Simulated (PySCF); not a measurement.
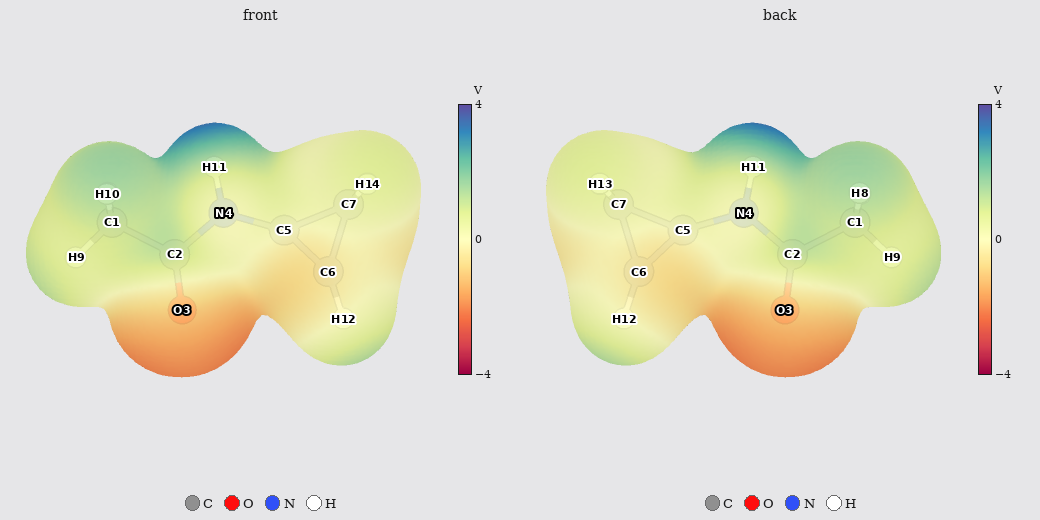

C5H7NO. The electrostatic potential painted on the density surface at 0.004 e/bohr³, seen from the front and from behind; the colour scale runs from red (negative) to blue (positive).

Geometry: GFN2-xTB.

All numbers below come from PBE0/def2-SVPD, SCF density, gas phase in PySCF.

```xyz
14

C     2.5453   -0.1323    0.5862
C     1.2008    0.5524    0.4768
O     1.0306    1.7439    0.5295
N     0.1678   -0.3420    0.3077
C    -1.1350    0.0280    0.1790
C    -2.0842    0.9166    0.1225
C    -2.5054   -0.5271   -0.0172
H     2.7484   -0.7076   -0.3149
H     3.3186    0.6193    0.7117
H     2.5573   -0.8037    1.4428
H     0.3724   -1.3313    0.2718
H    -2.4131    1.9227    0.1449
H    -2.7958   -0.9142   -0.9899
H    -3.0083   -1.0252    0.8068
```

Describe the electrostatic potential map.

Answer. The most negative region (about −2.1 V) lies over O3, the most positive (about +3.3 V) over H11. O3 is a likely acceptor of a hydrogen bond.

The TDDFT PBE0/def2-SVPD run behind this (14 atoms in its input) needed 28 s of wall time on one thread of Arm Neoverse V1, with a peak memory of 0.83 GiB. The host was shared with other jobs, which can slow a run.
